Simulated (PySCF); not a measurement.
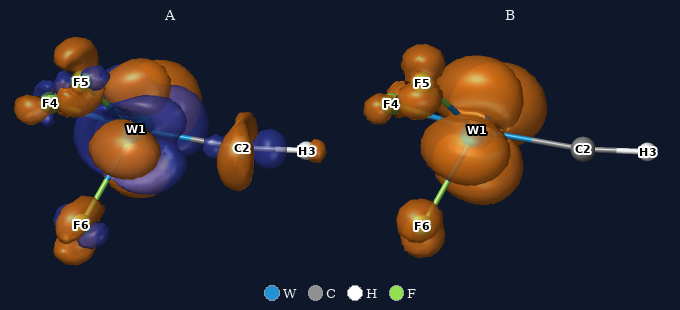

Figure 1: W(CH)F3 (CHF3W). The Fukui function f⁺ from two separate SCF calculations and the density of the LUMO, at ±0.04 e/Å³ (orange positive, blue negative).

Method: B3LYP/def2-SVPD; geometry: GFN2-xTB; program: PySCF. Core potentials replace the inner electrons of W; spin–orbit coupling isn't included. This is a single-reference result, which may miss multireference character in this system. No frequency check shows the geometry to be a minimum. GFN2-xTB bond lengths at metals and heavier atoms can be off by up to 0.1 Å and shapes distorted, which carries into these values.

Geometry (Å), atoms numbered from 1:

```
W1      -0.0957   -0.0001   -0.1696
C2      -2.0413   -0.0006   -0.0144
H3      -3.0986   -0.0004   -0.2654
F4       1.6202   -0.0006   -0.7342
F5       0.4363   -1.3158    1.0847
F6       0.4357    1.3174    1.0829
```

Question: Which panel is which, and how good is the frozen-orbital picture?

Answer: A is f⁺ (it has negative regions), B the LUMO density. The LUMO lies on W1 (78 %) and F5 and F6 (7 % each); f⁺ (Hirshfeld-condensed) is largest on W1 (0.42); the vertical electron affinity is 2.53 eV (the stability of the anion's solution wasn't checked). Relaxation shifts 36 % of the electron between atoms. The orbital energy is −4.63 eV.

Cost of the run: 77 s on 1 thread of Arm Neoverse V2 (shared host), peak memory 0.6 GiB.
